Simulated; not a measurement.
Wannier-function calculation of BP

The run: Wannier-function calculation of BP (Pm-3m, 2 atoms in the cell). Method and program: maximally localised Wannier functions of PBE bands, plane waves, PAW, no spin polarisation.

The structure was built on a prototype by a generator. The geometry comes from this level: r2SCAN. It belongs to a series of runs on one base structure; here: anion p.

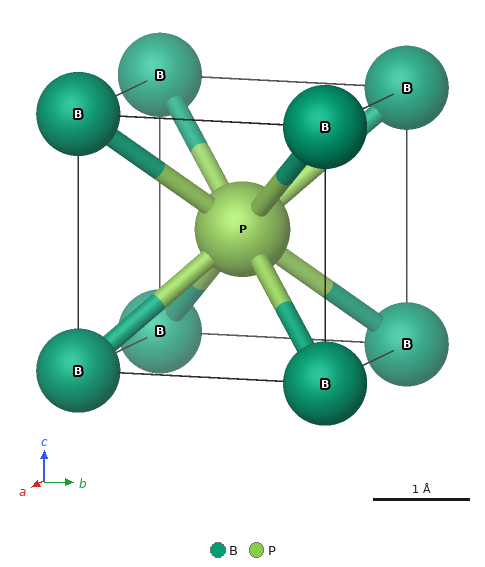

Fig. 1: The structure (ball-and-stick view of the cell of the calculation, seen slightly off an axis). An atom can appear more than once, as a periodic image.

### Input
```yaml
crystal:
  lattice:
    - [2.7080526412, 0.0, 0.0]
    - [0.0, 2.7080526412, 0.0]
    - [0.0, 0.0, 2.7080526412]
  atoms:
    - { symbol: B, position: [0.0, 0.0, 0.0] }
    - { symbol: P, position: [0.5, 0.5, 0.5] }
kpoints:
  mp_grid: { grid: [8, 8, 8] }
  band_path:
    path:
      - [[0.0, 0.0, 0.0], [-2.062766107772e-50, 0.5, 5.926552519361e-36], [0.5, 0.5, 2.963276259681e-36], [0.0, 0.0, 0.0], [0.5, 0.5, 0.5], [-2.062766107772e-50, 0.5, 5.926552519361e-36]]
      - [[0.5, 0.5, 0.5], [0.5, 0.5, 2.963276259681e-36]]
    npoints: 10
hamiltonian:
  xc: pbe
scf:
  occupations: { method: fermi_dirac, width: 0.02 }
  n_extra_bands: 6
output:
  forces: false
  stress: false
  eigenvalues: true
  wannier:
    kmesh: [6, 6, 6]
    projections: [{ species: P, l: p, shell: 3 }]
    minimise: true
    write_hr: true
    conv_tol: 1.0e-08
    max_iter: 3000
```

### File wannier.win
```
! dft wannier90 interface
! projections by site (counted from 0) and shell: 1 3P
! states of the run's bands (counted from 1): combinations of 1-6
! their least projectability: 0.5884
num_bands = 3
num_wann  = 3
num_iter  = 2000
conv_tol = 1e-8
conv_window = 5
guiding_centres = true
write_hr = true

begin unit_cell_cart
Ang
             2.7080526412                      0.0                      0.0
                      0.0             2.7080526412                      0.0
                      0.0                      0.0             2.7080526412
end unit_cell_cart

begin atoms_frac
B                        0.0                      0.0                      0.0
P                        0.5                      0.5                      0.5
end atoms_frac

mp_grid = 6 6 6
```

Machine: 4 threads of Arm Neoverse V2, 24 GiB of memory available, shared host.

Command:
```bash
dft run input.yaml --threads 4 --pin off --max-ram 3686MiB --backend cpu --events-out ev --progress --plain --runs-dir out
```

### What the program printed
```
scf.n_extra_bands = 6 over 4 filled bands (N_el = 8.0): the run solves 10 bands
Engine: dft, aarch64-unknown-linux-gnu
Pseudopotentials: kind: paw
Pseudopotential: B, paw, valence charge 3, recommended cutoff 420 eV (normal), B.paw
Pseudopotential: P, paw, valence charge 5, recommended cutoff 420 eV (normal), P.paw
Functional definition: PBE
  parameter kappa = 0.804
  parameter beta = 0.06672455060314922
  exchange = pbe_x(kappa = kappa, mu = beta*pi^2/3)
  correlation = pbe_c(beta = beta)
Crystal: 2 atoms, lattice volume = 19.860 Å³
Basis set: ecut = 420 eV, 389 PW (Γ)
Bands: 10, of which v1, the nominal top of the filled ones, is band 4 counted from 1 (3 counted from 0)
Symmetry: 48 space group operations
Space group: Pm-3m (ITA 221), of the structure as read, at distance tolerance 2.7e-5 Å
k-points: 35 of 512
Non-local potential: B, projectors of the file, l = 0: 2, l = 1: 2, l = 2: 1
Non-local potential: P, projectors of the file, l = 0: 2, l = 1: 2, l = 2: 2
PAW form: soft (Blöchl's): semilocal exchange-correlation on the pseudo side does not see the compensation charge
PAW one-centre angular grid: B, 110 points (default); XC on 64 Gauss nodes
PAW one-centre angular grid: P, 110 points (default); XC on 64 Gauss nodes
Initial density: superposition of atomic densities (neutral atoms: chi_scale 0, normalization atom), corrected by the library's trained network
Initial wavefunctions: pseudopotential atomic-orbital guess
Functional: x = pbe(κ = 0.804, μ = 0.2195149727645171), c = pbe(β = 0.06672455060314922)
SCF iter   1: F=—  HF=-908.746825 eV  |F-HF|=—  |Δ(HF+E_count)|=         —  Δρ=2.05e-3  dr2=5.24e-4  ethr=1.77e-3  ⟨swp⟩=6.3  Hψ=2605  notcnv=0
preconditioner: auto → none  [insulator: Δε(μ)=0.046 eV  Ē_g=14.393 eV  σ=0.020 eV  W_gap=0.51  n_scr=6 (ndim 8)  ℏωp=23.6 eV  f_vac=0.000  D(μ)=1.79/eV (n_scr^D=26)  ε∞_Penn≈3.7]
SCF iter   2: F=—  HF=-908.746757 eV  |F-HF|=—  |Δ(HF+E_count)|=   6.85e-5  Δρ=9.50e-4  dr2=6.76e-5  ethr=6.55e-6  ⟨swp⟩=2.1  Hψ=770  notcnv=0  defer=13
SCF iter   3: F=—  HF=-908.746787 eV  |F-HF|=—  |Δ(HF+E_count)|=   3.01e-5  Δρ=1.97e-4  dr2=4.36e-6  ethr=8.45e-7  ⟨swp⟩=1.0  Hψ=305  notcnv=0  defer=13
SCF iter   4: F=—  HF=-908.746787 eV  |F-HF|=—  |Δ(HF+E_count)|=   4.85e-7  Δρ=2.27e-5  dr2=1.53e-7  ethr=5.45e-8  ⟨swp⟩=1.2  Hψ=316  notcnv=0  defer=13
iter 5 did not close the SCF: its close was put off for the readings that it lacked (scf_convergence_deferred on its scf_iter line)
SCF iter   5: F=-908.746787 eV  HF=-908.746787 eV  |F-HF|=5.48e-9  |Δ(HF+E_count)|=   4.63e-8  Δρ=4.93e-6  dr2=7.22e-9  ethr=1.91e-9  ⟨swp⟩=1.5  Hψ=341  notcnv=0  defer=13
SCF iter   6: F=-908.746787 eV  HF=-908.746787 eV  |F-HF|=2.73e-12  |Δ(HF+E_count)|=   2.37e-9  Δρ=1.35e-7  dr2=3.45e-12  ethr=9.03e-11  ⟨swp⟩=3.5  Hψ=1377  notcnv=0
SCF 1 converged in 6 iterations: F = -908.746787 eV  dr2 = 3.45e-12
  greatest PAW one-centre occupation: 0.824 electrons in one spin orbital (limit 2), on the P atom at site 1 (counted from 0), in its partial waves of l = 0
NSCF: frozen V_eff on 62 k-points
NSCF: frozen V_eff on 23 k-points
the Wannier pass solved 23 of the 216 points of its mesh, and has the states at the others by symmetry: states obtained by the crystal's operations at points that were solved too leave a residual of 3.68e-13 eV (read by the count's bands and the next), within 4.76e-6 eV
NSCF: frozen V_eff on 23 k-points
the Wannier pass solved 23 of the 216 points of its mesh, and has the states at the others by symmetry: states obtained by the crystal's operations at points that were solved too leave a residual of 3.69e-13 eV (read by the count's bands and the next), within 4.76e-6 eV
SCF converged after 6 iterations
Free energy (F): -908.746787 eV
Harris-Foulkes:  -908.746787 eV  (|F-HF|=2.73e-12)
Internal energy: -908.744411 eV  (E = F + TS)
E sigma→0 (E₀):  -908.745599 eV
Entropy (-TS):   -0.002376 eV (-1.188 meV/atom)
Fermi energy:    12.390331 eV
--- Per-component energies (eV) ---
  E_band       = 46.045115
  E_kinetic    = 115.607075
  E_local      = -11.188027  (includes V_loc(G=0)·N_el)
  E_nonlocal   = 46.045062
  E_hartree    = 2.197266
  E_xc         = -93.517794
  E_vxc        = -99.019481  (∫ρ·V_xc dr)
  E_paw        = -647.448423  (= ΣΔE_a)
  E_vpaw       = -9.794047  (= ΣTr[D̂ρ^β])
  E_aug_tail   = 0.000001  (compensation charges beyond the density's cutoff)
  E_ewald      = -320.439571
  E_smearing   = -0.002376  (= −TS)
  E_closure    = -0.000000  (closes the sum)
  Σ components = -908.746787   (vs F -908.746787, Δ=0.00e0)
--- Band table (eV; the first three rows and the last of 35) ---
  k-point 0: bands = ["-4.8817", "11.2771", "11.2771", "11.2771", "14.6541", "16.7017", "16.7017", "23.3387", "23.3387", "23.3387"]
  k-point 1: bands = ["-4.5965", "8.9130", "11.5499", "11.5499", "15.1916", "16.9810", "19.0947", "22.3971", "22.3971", "22.8241"]
  k-point 2: bands = ["-3.7501", "5.5644", "12.3627", "12.3627", "15.8331", "17.7884", "20.2307", "20.2307", "21.1248", "23.9423"]
  k-point 34: bands = ["6.7855", "8.5825", "8.5825", "8.5825", "9.2461", "9.2461", "9.2461", "10.8396", "33.0294", "33.0294"]
Wannier search: line search 1 of at most 3000: gauge-dependent spread (as the search counts it) 1.4719902 Å², largest recent change 6.2e-3 Å² and fall left 2.5e-6 Å² against conv_tol 1.0e-8 Å², 0 stops escaped
```

### File wannier.spreads.toml
```
omega_i_ang2 = 9.963495493439524
omega_d_ang2 = 0.0000000000000000000000001753541707034302
omega_od_ang2 = 1.4719880907600493
omega_total_ang2 = 11.435483584199574
least_projectability = 0.5883898936380542
b_vectors_match_mmn = true
n_iter = 7
converged = true
rejected_fitted_steps = 0

[[wannier]]
r = [1.3540263206000154, 1.354026320600017, 1.3540263206001046]
spread = 3.811827861374292

[[wannier]]
r = [1.3540263205999983, 1.354026320599955, 1.3540263205999756]
spread = 3.811827861388447

[[wannier]]
r = [1.3540263206000038, 1.3540263206000112, 1.3540263205999812]
spread = 3.8118278614367718

[[curvature_check]]
after_line_search = 7
omega_tilde_before_ang2 = 1.4719880907600493
krylov_steps = 29
lowest_ritz_value_ang2 = 1.4168664515061082
residual_ang2 = 1.8025657691212765e-8
settled = true
outcome = "no-negative-curvature"
```

### Results in brief

- outcome: converged
- space group (tolerance 0.01 Å): Pm-3m (221)
- electrons treated: 8
- free energy: −908.7468 eV
- total spread of the Wannier functions: 11.435 Å²
- Fermi energy: 12.390 eV
- band gap: none (metallic)
- wall time: 0.53 s (CPU time 1.5 s)
- peak memory: 0.24 GiB
